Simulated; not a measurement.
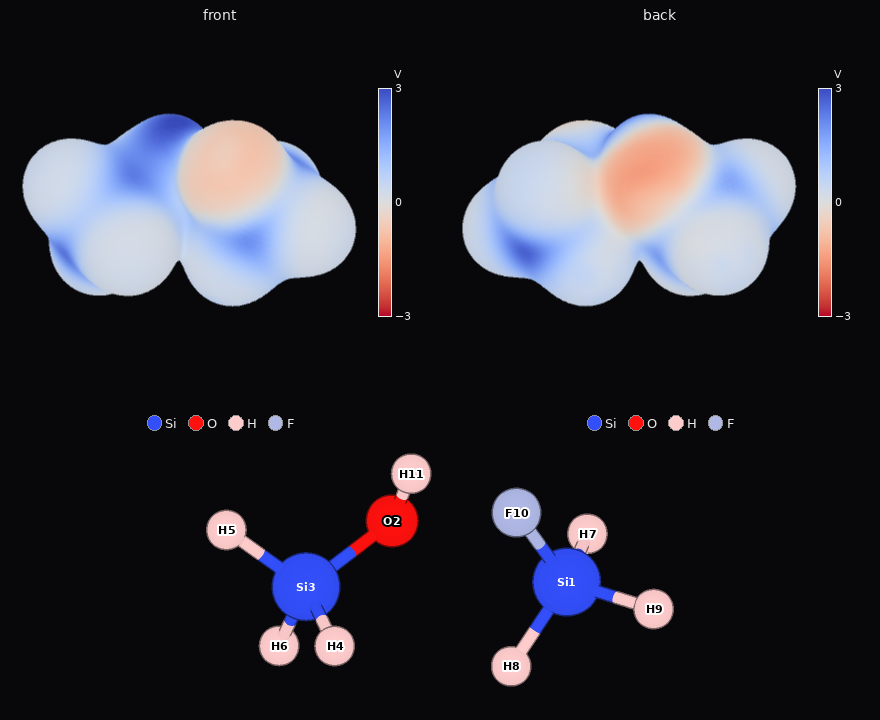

The picture shows: FH$_{3}$Si···H$_{4}$OSi. The molecular electrostatic potential painted on the density surface at 0.004 e/bohr³, seen from the front and from behind; the colour scale runs from red (negative) to blue (positive). The bare structure is drawn below in the same view.

Not at a stationary point (largest force 1.1 eV/Å).

The calculation used RKS PBE-D4/def2-SVP.

```xyz
11

Si    0.0603   -0.4438   -0.4702
O     0.2592    0.0277    2.3682
Si   -1.2018   -0.2668    3.1727
H    -2.1666   -1.0597    2.3277
H    -0.9773   -1.0179    4.4598
H    -1.7927    1.0806    3.4582
H     1.1641    0.5666   -0.3362
H    -1.2743    0.0991   -0.0515
H    -0.0567   -0.9040   -1.9021
F     0.4377   -1.7765    0.3784
H     0.7955   -0.7901    2.2179
```

Describe the electrostatic potential map.

Answer. The most negative region (about −1.4 V) lies over O2, the most positive (about +2.9 V) over H11. O2 is a likely acceptor of a hydrogen bond.

Run time: the PBE-D4/def2-SVP relaxation behind this (11 atoms in its input) needed 32 s of wall time on 2 threads of Arm Neoverse V1, with a peak memory of 0.13 GiB. The host was shared, so the time is rough. The program was a development build.
